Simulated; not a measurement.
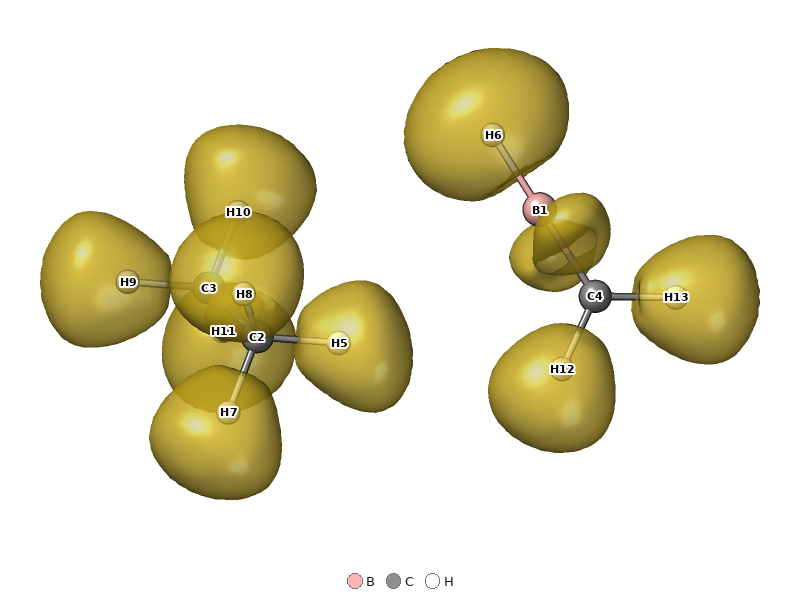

*CH₃B···C₂H₆. Isosurface of the ELF at 0.85 (yellow), seen at a tilt. Core shells and regions of very low density are left out.*

Theory: RKS revPBE/def2-SVP.

Input file:

```
crystal:
  periodic: [false, false, false]
  atoms:
    - { symbol: B, position_ang: [-0.586166, 1.770101, 0.421612] }
    - { symbol: C, position_ang: [0.75684, -0.782246, 0.131451] }
    - { symbol: C, position_ang: [-0.223857, -1.952885, 0.24751] }
    - { symbol: C, position_ang: [-0.270632, 2.3778, -0.800365] }
    - { symbol: H, position_ang: [0.247195, 0.139034, -0.179605] }
    - { symbol: H, position_ang: [-0.95412, 1.403507, 1.501452] }
    - { symbol: H, position_ang: [1.530999, -0.957104, -0.64504] }
    - { symbol: H, position_ang: [1.28073, -0.580064, 1.087242] }
    - { symbol: H, position_ang: [0.302468, -2.890589, 0.521786] }
    - { symbol: H, position_ang: [-0.993291, -1.768163, 1.025437] }
    - { symbol: H, position_ang: [-0.756756, -2.135647, -0.708055] }
    - { symbol: H, position_ang: [0.354273, 1.989127, -1.617058] }
    - { symbol: H, position_ang: [-0.687683, 3.387131, -0.986367] }
basis:
  gaussian: { orbitals: def2-SVP }
hamiltonian:
  xc: revpbe
relax:
  f_tol: 0.03
  max_steps: 50
output:
  orbitals: {}
```

Run with:

```sh
dft run input.yaml --threads 2 --pin off --max-ram 3072MiB --backend cpu --events-out ev --progress --plain --runs-dir out
```

The fields are those of the run's last geometry, not of the input's.

### Identify the bonds, lone pairs and shells in this picture.

The ELF exceeds this value in one region between bonded B–C atoms (shared pairs), one region between bonded C–C atoms (shared pairs) and nine regions around hydrogen nuclei.

Values along some short contacts:
C–B (1.40 Å): the ELF peaks at about 0.90 between the atoms, as expected for localised, covalent bonding. C–C (1.53 Å): the ELF peaks at about 0.95 between the atoms, as expected for localised, covalent bonding.

Time and hardware: the revPBE/def2-SVP relaxation behind this (13 atoms in its input) took 25 s (wall time) on 2 threads of Intel Xeon Platinum 8488C (Sapphire Rapids), with a peak memory of 0.14 GiB. The host was shared, so the time is rough. The program was a development build.
